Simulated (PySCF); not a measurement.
```json
{"atom": "B", "x (Å)": "3.0892", "y (Å)": "-1.1333", "z (Å)": "-0.0510"}
{"atom": "N", "x (Å)": "1.7625", "y (Å)": "-0.8238", "z (Å)": "0.2488"}
{"atom": "B", "x (Å)": "0.9576", "y (Å)": "0.3218", "z (Å)": "-0.1030"}
{"atom": "N", "x (Å)": "1.4787", "y (Å)": "1.3644", "z (Å)": "-0.8553"}
{"atom": "C", "x (Å)": "-0.5583", "y (Å)": "0.3780", "z (Å)": "0.4025"}
{"atom": "C", "x (Å)": "-1.6231", "y (Å)": "1.0699", "z (Å)": "-0.4830"}
{"atom": "C", "x (Å)": "-2.5663", "y (Å)": "-0.1035", "z (Å)": "-0.2190"}
{"atom": "F", "x (Å)": "-3.1730", "y (Å)": "-0.6324", "z (Å)": "-1.3372"}
{"atom": "C", "x (Å)": "-1.4016", "y (Å)": "-0.9204", "z (Å)": "0.3411"}
{"atom": "H", "x (Å)": "3.5490", "y (Å)": "-2.1373", "z (Å)": "0.3451"}
{"atom": "H", "x (Å)": "3.7363", "y (Å)": "-0.3959", "z (Å)": "-0.6935"}
{"atom": "H", "x (Å)": "1.2637", "y (Å)": "-1.5061", "z (Å)": "0.8029"}
{"atom": "H", "x (Å)": "2.4267", "y (Å)": "1.3666", "z (Å)": "-1.1884"}
{"atom": "H", "x (Å)": "0.9563", "y (Å)": "2.1811", "z (Å)": "-1.1167"}
{"atom": "H", "x (Å)": "-0.6038", "y (Å)": "0.7915", "z (Å)": "1.4141"}
{"atom": "H", "x (Å)": "-1.9756", "y (Å)": "2.0501", "z (Å)": "-0.1691"}
{"atom": "H", "x (Å)": "-1.3348", "y (Å)": "1.1048", "z (Å)": "-1.5315"}
{"atom": "H", "x (Å)": "-3.3701", "y (Å)": "0.1031", "z (Å)": "0.4938"}
{"atom": "H", "x (Å)": "-1.5885", "y (Å)": "-1.4427", "z (Å)": "1.2772"}
{"atom": "H", "x (Å)": "-1.0301", "y (Å)": "-1.6253", "z (Å)": "-0.4003"}
```

Geometry: GFN2-xTB.

Method: PySCF 2.14.0, PBE0/pcSseg-1, SCF density, gas phase, non-relativistic.

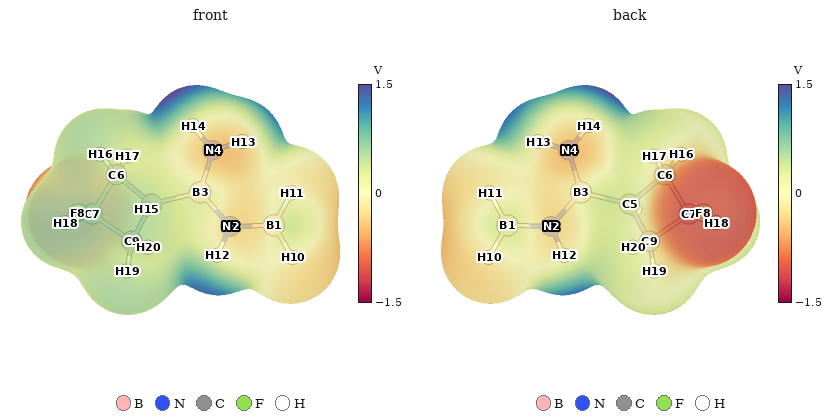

C4H11B2FN2. The electrostatic potential painted on the density surface at 0.001 e/bohr³, seen from the front and from behind; red is negative and blue positive.

**Where is the surface potential most negative and most positive?**

The most negative region (about −1.1 V) lies over F8, the most positive (about +1.5 V) over H14.

**How polar is the molecule by this calculation?**

Its dipole moment is 2.09 D.

The PBE0/pcSseg-1 NMR shielding run behind this (20 atoms in its input) took 2.2 min of wall time on one thread of Intel Xeon at 2.5 GHz, with a peak memory of 0.93 GiB. The host was shared, so the time is rough.
